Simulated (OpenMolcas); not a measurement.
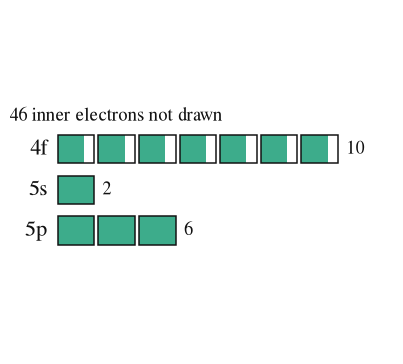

Figure 1. The outer shells of the leading configuration of the lowest level: a box for each of the 2l + 1 orbitals, shaded by the share of the shell that is filled, with the electron count at the right.

Dy²⁺ complex: multiconfigurational calculation (part 1 of 2)

- system: Dy²⁺ with 6 ligands (Br; octahedron, 2.905 Å), embedded in Cs2NaYBr6 by model potentials and point charges, whose field is part of the energies.
- method: state-averaged CASSCF, active space 10 electrons in the shell 4f, basis ANO-RCC-VDZP on the metal and ANO-RCC-VDZP on the ligands, DKH2 scalar Hamiltonian, spin-orbit coupling by RASSI with atomic mean-field integrals (OpenMolcas)

## Input file
```
&GATEWAY
Basis set
Dy.ANO-RCC-VDZP.
Dy1 0.0 0.0 0.0 Angstrom
End of basis
Basis set
Br.ANO-RCC-VDZP.
L1 2.905000 0.000000 0.000000 Angstrom
L2 0.000000 2.905000 0.000000 Angstrom
L3 0.000000 0.000000 2.905000 Angstrom
End of basis
Basis set
Na.EMB-AIMP.Al-Abdalla.7s4p.1s1p.ECP.Cs2NaYBr6.
PseudoCharge
* 3 symmetry-unique lattice sites within 7.6 angstrom
End of basis
Basis set
Cs.EMB-AIMP.Al-Abdalla.0s.0s.ECP.Cs2NaYBr6.
PseudoCharge
* 4 symmetry-unique lattice sites within 7.6 angstrom
End of basis
Basis set
Br.EMB-AIMP.Al-Abdalla.0s.0s.ECP.Cs2NaYBr6.
PseudoCharge
* 12 symmetry-unique lattice sites within 7.6 angstrom
End of basis
Symmetry
XYZ
AngMom=0.0 0.0 0.0
AMFI
RICD
XField
1570 Angstrom 0
* Evjen-weighted lattice charges
&SEWARD
&RASSCF
FileOrb=start.orb
Symmetry=1
Spin=5
nActEl=10 0 0
Inactive=69 66
Ras2=0 7
CIRoot=35 35 1
SDav=35
CIMx=300
Iter=150 100
PrWF=0.3
OrbListing=Nothing
MaxOrb=0
LevShft=1.0
>>> COPY $Project.JobIph JOB001
&RASSCF
FileOrb=start.orb
Symmetry=1
Spin=3
nActEl=10 0 0
Inactive=69 66
Ras2=0 7
CIRoot=162 162 1
SDav=210
CIMx=300
Iter=150 100
PrWF=0.3
OrbListing=Nothing
MaxOrb=0
CIOnly
LevShft=1.0
>>> COPY $Project.JobIph JOB002
&RASSCF
FileOrb=start.orb
Symmetry=1
Spin=1
nActEl=10 0 0
Inactive=69 66
Ras2=0 7
CIRoot=162 162 1
SDav=196
CIMx=300
Iter=150 100
PrWF=0.3
OrbListing=Nothing
MaxOrb=0
CIOnly
LevShft=1.0
>>> COPY $Project.JobIph JOB003
&RASSI
NrOfJobIphs=3 33 106 31
1 2 3 4 5 6 7 8 9 10 11 12 13 14 15 16 17 18 19 20 21 22 23 24 25 26 27
28 29 30 31 32 33
1 2 3 4 5 6 7 8 9 10 11 12 13 14 15 16 17 18 19 20 21 22 23 24 25 26 27
28 29 30 31 32 33 34 35 36 37 38 39 40 41 42 43 44 45 46 47 48 49 50 51
52 53 54 55 56 57 58 59 60 61 62 63 64 65 66 67 68 69 70 71 72 73 74 75
76 77 78 79 80 81 82 83 84 85 86 87 88 89 90 91 92 93 94 95 96 97 98 99
100 101 102 103 104 105 106
1 2 3 4 5 6 7 8 9 10 11 12 13 14 15 16 17 18 19 20 21 22 23 24 25 26 27
28 29 30 31
IphNames
JOB001
JOB002
JOB003
EJob
SpinOrbit
DIPRint=1.0
SOCoupling=1000.0
Subsets=2
Property=9
'ANGMOM' 1 'ANGMOM' 2 'ANGMOM' 3 'MLTPL  1' 1 'MLTPL  1' 2 'MLTPL  1' 3
'AMFI' 1 'AMFI' 2 'AMFI' 3
SOProperty=3
'ANGMOM' 1 'ANGMOM' 2 'ANGMOM' 3
```

The file start.orb holds starting orbitals from an earlier step. A driver script formed the levels outside the program, from RASSI's spin-orbit matrix and the active-space energies, averaged over the components of each term or state.

Hardware: 1 thread of Arm Neoverse V1, 24 GiB of memory available, shared host.

Run as:
```bash
OMP_NUM_THREADS=1 MOLCAS_MEM=2457 MOLCAS_PROJECT=a pymolcas a.inp > a.log  # once for each step of the input, in one work folder
```

## Output (extracts)
```
--- SEWARD ---
Basis set label: DY.ANO-RCC...7S6P4D2F1G.

      Electronic valence basis set:
      ------------------
      Associated Effective Charge  66.000000 au
      Associated Actual Charge     66.000000 au
      Nuclear Model: Point charge

      Shell  nPrim  nBasis  Cartesian Spherical Contaminant
         s      25       7        X
         p      22       6        X
         d      15       4                 X
         f      11       2                 X
         g       4       1                 X
                  Relativistic Douglas-Kroll-Hess integrals:
                    - DKH order of Hamiltonian: 2
                    - DKH order of Properties : 0
                  Atomic mean-field integrals
--- RASSCF ---
Wave function specifications:
      -----------------------------

      Number of closed shell electrons         270
      Number of electrons in active shells      10
      Max number of holes in RAS1 space          0
      Max nr of electrons in RAS3 space          0
      Number of inactive orbitals              135
      Number of active orbitals                  7
      Number of secondary orbitals             112
      Spin quantum number                      2.0
      State symmetry                             1
Orbital specifications:
      -----------------------

      Symmetry species                           1   2
                                                ag  au
      Frozen orbitals                            0   0
      Inactive orbitals                         69  66
      Active orbitals                            0   7
      RAS1 orbitals                              0   0
      RAS2 orbitals                              0   7
      RAS3 orbitals                              0   0
      Secondary orbitals                        60  52
      Deleted orbitals                           0   0
      Number of basis functions                129 125
      Number of CSFs                            35
      Number of root(s) required                35
      Iter CI   SX   CI       RASSCF       Energy    max ROT     max BLB   max BLB  Level Ln srch  Step   QN
          iter iter root      energy       change     param      element    value   shift minimum  type update
 Nr of preliminary CI iterations:   1
      Total energies have been shifted. Add               -27000.00 au
        1   1   17    0  -773.08183146    0.00E+00   4.53E-02   61 122 2 -2.38E-01*  0.70   0.00    SX    NO
        2   1   16    0  -773.30764297   -2.26E-01*  2.74E-02   70  77 2  8.95E-02*  0.82   0.00    SX    NO
        3   1   16    0  -773.34539910   -3.78E-02*  1.73E-02   70  77 2 -7.67E-02*  0.64   0.00    SX    NO
        4   1   15    0  -773.35532621   -9.93E-03* -1.46E-02   68  75 2  6.97E-02*  0.76   0.00    SX    NO
        5   1   15    0  -773.35896322   -3.64E-03* -1.23E-02   70  77 2 -5.95E-02*  0.63   0.59    SX   YES
        6   1   14    0  -773.36119850   -2.24E-03*  9.47E-03   68  75 2  4.72E-02*  0.73   0.59    SX   YES
        7   1   14    0  -773.36246361   -1.27E-03* -7.62E-03   70  77 2 -3.61E-02*  0.65   0.58    SX   YES
        8   1   13    0  -773.36300039   -5.37E-04* -3.34E-03   70  77 2  3.05E-02*  0.71   0.55    LS   YES
        9   1   12    0  -773.36402258   -1.02E-03* -1.83E-03   64  72 1  4.28E-03*  0.69   1.02    QN   YES
       10   1   11    0  -773.36408796   -6.54E-05* -1.63E-03   64  72 1  1.96E-03*  0.68   1.90    LS   YES
       11   1   11    0  -773.36410615   -1.82E-05* -8.56E-05   70  77 2 -5.90E-04*  0.68   0.98    QN   YES
       12   1    9    0  -773.36410772   -1.57E-06* -4.96E-05   22  82 2  1.22E-04*  0.68   1.58    LS   YES
       13   1    9    0  -773.36410784   -1.14E-07* -3.50E-05   70  77 2  3.36E-04*  0.68   0.69    QN   YES
       14   1    8    0  -773.36410801   -1.72E-07* -1.87E-05   70  77 2  4.99E-05   0.68   1.27    QN   YES
       15   1    7    0  -773.36410803   -1.76E-08* -7.16E-06   68  75 2 -1.23E-05   0.68   1.32    QN   YES
       16   1    6    0  -773.36410803   -2.80E-09  -3.29E-06   68  75 2 -8.06E-06   0.68   1.13    QN   YES
      Convergence after 16 iterations
       17   1    6    0  -773.36410803   -2.29E-10  -3.29E-06   61 108 2  1.55E-06   0.68   1.13    QN   YES
      Natural orbitals and occupation numbers for root  1
      sym 2:   1.836573   1.000000   1.163427   1.163427   1.163427   1.836573   1.836573
      Natural orbitals and occupation numbers for root  2
      sym 2:   1.587127   1.285045   1.412574   1.418268   1.027503   1.689477   1.580006
      Natural orbitals and occupation numbers for root  3
      sym 2:   1.683581   1.289406   1.027264   1.413751   1.413134   1.586817   1.586047
::    RASSCF root number  1 Total energy: -27773.43882242
::    RASSCF root number  2 Total energy: -27773.43871342
::    RASSCF root number  3 Total energy: -27773.43871342
::    RASSCF root number  4 Total energy: -27773.43871342
::    RASSCF root number  5 Total energy: -27773.43861413
::    RASSCF root number  6 Total energy: -27773.43861413
::    RASSCF root number  7 Total energy: -27773.43849290
::    RASSCF root number  8 Total energy: -27773.43849290
::    RASSCF root number  9 Total energy: -27773.43849290
::    RASSCF root number 10 Total energy: -27773.43847339
::    RASSCF root number 11 Total energy: -27773.43841614
::    RASSCF root number 12 Total energy: -27773.43841614
::    RASSCF root number 13 Total energy: -27773.43841614
::    RASSCF root number 14 Total energy: -27773.36415414
::    RASSCF root number 15 Total energy: -27773.36415414
::    RASSCF root number 16 Total energy: -27773.36415414
::    RASSCF root number 17 Total energy: -27773.36411669
::    RASSCF root number 18 Total energy: -27773.36410797
::    RASSCF root number 19 Total energy: -27773.36406259
::    RASSCF root number 20 Total energy: -27773.36406259
::    RASSCF root number 21 Total energy: -27773.36406259
::    RASSCF root number 22 Total energy: -27773.32184728
::    RASSCF root number 23 Total energy: -27773.32184728
::    RASSCF root number 24 Total energy: -27773.32184728
::    RASSCF root number 25 Total energy: -27773.32159844
::    RASSCF root number 26 Total energy: -27773.32159844
::    RASSCF root number 27 Total energy: -27773.32138931
::    RASSCF root number 28 Total energy: -27773.32138931
::    RASSCF root number 29 Total energy: -27773.32138931
::    RASSCF root number 30 Total energy: -27773.32111471
--- RASSCF ---
Wave function specifications:
      -----------------------------

      Number of closed shell electrons         270
      Number of electrons in active shells      10
      Max number of holes in RAS1 space          0
      Max nr of electrons in RAS3 space          0
      Number of inactive orbitals              135
      Number of active orbitals                  7
      Number of secondary orbitals             112
      Spin quantum number                      1.0
      State symmetry                             1
Orbital specifications:
      -----------------------

      Symmetry species                           1   2
                                                ag  au
      Frozen orbitals                            0   0
      Inactive orbitals                         69  66
      Active orbitals                            0   7
      RAS1 orbitals                              0   0
      RAS2 orbitals                              0   7
      RAS3 orbitals                              0   0
      Secondary orbitals                        60  52
      Deleted orbitals                           0   0
      Number of basis functions                129 125
      Number of CSFs                           210
      Number of root(s) required               162
      Iter CI   SX   CI       RASSCF       Energy    max ROT     max BLB   max BLB  Level Ln srch  Step   QN
          iter iter root      energy       change     param      element    value   shift minimum  type update
 Nr of preliminary CI iterations:   1
        1   1    0    0-27773.26332545    0.00E+00   0.00E+00   68  75 2 -9.99E-03*  0.00   0.00    SX    NO
      Natural orbitals and occupation numbers for root  1
      sym 2:   1.405218   1.425735   1.445309   1.445259   1.431238   1.405238   1.442003
      Natural orbitals and occupation numbers for root  2
      sym 2:   1.445142   1.425735   1.405772   1.431173   1.406060   1.441679   1.444439
      Natural orbitals and occupation numbers for root  3
      sym 2:   1.441654   1.445095   1.431171   1.425735   1.444417   1.405828   1.406100
::    RASSCF root number  1 Total energy: -27773.35036450
::    RASSCF root number  2 Total energy: -27773.35036450
::    RASSCF root number  3 Total energy: -27773.35036450
::    RASSCF root number  4 Total energy: -27773.35035154
::    RASSCF root number  5 Total energy: -27773.35035154
::    RASSCF root number  6 Total energy: -27773.35035154
::    RASSCF root number  7 Total energy: -27773.35025872
::    RASSCF root number  8 Total energy: -27773.35022043
::    RASSCF root number  9 Total energy: -27773.35022043
::    RASSCF root number 10 Total energy: -27773.35022043
::    RASSCF root number 11 Total energy: -27773.35019976
::    RASSCF root number 12 Total energy: -27773.35019976
::    RASSCF root number 13 Total energy: -27773.35016720
::    RASSCF root number 14 Total energy: -27773.35016720
::    RASSCF root number 15 Total energy: -27773.35016720
::    RASSCF root number 16 Total energy: -27773.32564262
::    RASSCF root number 17 Total energy: -27773.32564262
::    RASSCF root number 18 Total energy: -27773.32564262
::    RASSCF root number 19 Total energy: -27773.32560454
::    RASSCF root number 20 Total energy: -27773.32560454
::    RASSCF root number 21 Total energy: -27773.32560454
::    RASSCF root number 22 Total energy: -27773.32560242
::    RASSCF root number 23 Total energy: -27773.32560242
::    RASSCF root number 24 Total energy: -27773.32558402
::    RASSCF root number 25 Total energy: -27773.32558402
::    RASSCF root number 26 Total energy: -27773.32558402
::    RASSCF root number 27 Total energy: -27773.31633731
::    RASSCF root number 28 Total energy: -27773.31633731
::    RASSCF root number 29 Total energy: -27773.31633731
::    RASSCF root number 30 Total energy: -27773.31618555
--- RASSCF ---
Wave function specifications:
      -----------------------------

      Number of closed shell electrons         270
      Number of electrons in active shells      10
      Max number of holes in RAS1 space          0
      Max nr of electrons in RAS3 space          0
      Number of inactive orbitals              135
      Number of active orbitals                  7
      Number of secondary orbitals             112
      Spin quantum number                      0.0
      State symmetry                             1
Orbital specifications:
      -----------------------

      Symmetry species                           1   2
                                                ag  au
      Frozen orbitals                            0   0
      Inactive orbitals                         69  66
      Active orbitals                            0   7
      RAS1 orbitals                              0   0
      RAS2 orbitals                              0   7
      RAS3 orbitals                              0   0
      Secondary orbitals                        60  52
      Deleted orbitals                           0   0
      Number of basis functions                129 125
      Number of CSFs                           196
      Number of root(s) required               162
      Iter CI   SX   CI       RASSCF       Energy    max ROT     max BLB   max BLB  Level Ln srch  Step   QN
          iter iter root      energy       change     param      element    value   shift minimum  type update
 Nr of preliminary CI iterations:   1
        1   1    0    0-27773.18848879    0.00E+00   0.00E+00   70  77 2 -1.71E-02*  0.00   0.00    SX    NO
      Natural orbitals and occupation numbers for root  1
      sym 2:   1.647524   1.117891   1.281714   1.295045   1.317735   1.610651   1.729440
      Natural orbitals and occupation numbers for root  2
      sym 2:   1.741843   1.114966   1.319284   1.284392   1.293937   1.638568   1.607010
      Natural orbitals and occupation numbers for root  3
      sym 2:   1.617426   1.118795   1.284875   1.316718   1.291929   1.726099   1.644159
::    RASSCF root number  1 Total energy: -27773.29638144
::    RASSCF root number  2 Total energy: -27773.29638144
::    RASSCF root number  3 Total energy: -27773.29638144
::    RASSCF root number  4 Total energy: -27773.29634652
::    RASSCF root number  5 Total energy: -27773.29634652
::    RASSCF root number  6 Total energy: -27773.29630150
::    RASSCF root number  7 Total energy: -27773.29630150
::    RASSCF root number  8 Total energy: -27773.29630150
::    RASSCF root number  9 Total energy: -27773.29627175
::    RASSCF root number 10 Total energy: -27773.29627175
::    RASSCF root number 11 Total energy: -27773.29627175
::    RASSCF root number 12 Total energy: -27773.29613557
::    RASSCF root number 13 Total energy: -27773.29606971
::    RASSCF root number 14 Total energy: -27773.29606971
::    RASSCF root number 15 Total energy: -27773.29606971
::    RASSCF root number 16 Total energy: -27773.29605359
::    RASSCF root number 17 Total energy: -27773.29605359
::    RASSCF root number 18 Total energy: -27773.28032056
::    RASSCF root number 19 Total energy: -27773.28032056
::    RASSCF root number 20 Total energy: -27773.28032056
::    RASSCF root number 21 Total energy: -27773.27974476
::    RASSCF root number 22 Total energy: -27773.27974476
::    RASSCF root number 23 Total energy: -27773.26795427
::    RASSCF root number 24 Total energy: -27773.26778632
::    RASSCF root number 25 Total energy: -27773.26778632
::    RASSCF root number 26 Total energy: -27773.26778632
::    RASSCF root number 27 Total energy: -27773.26764833
::    RASSCF root number 28 Total energy: -27773.26764833
::    RASSCF root number 29 Total energy: -27773.26749775
::    RASSCF root number 30 Total energy: -27773.26749775
```

(Continued in part 2.) Outcome of the run: converged.

Cost: the OpenMolcas run behind this (15 atoms in its input) needed 3.8 min of wall time on one thread of Arm Neoverse V1. The machine was shared, so the time is rough.
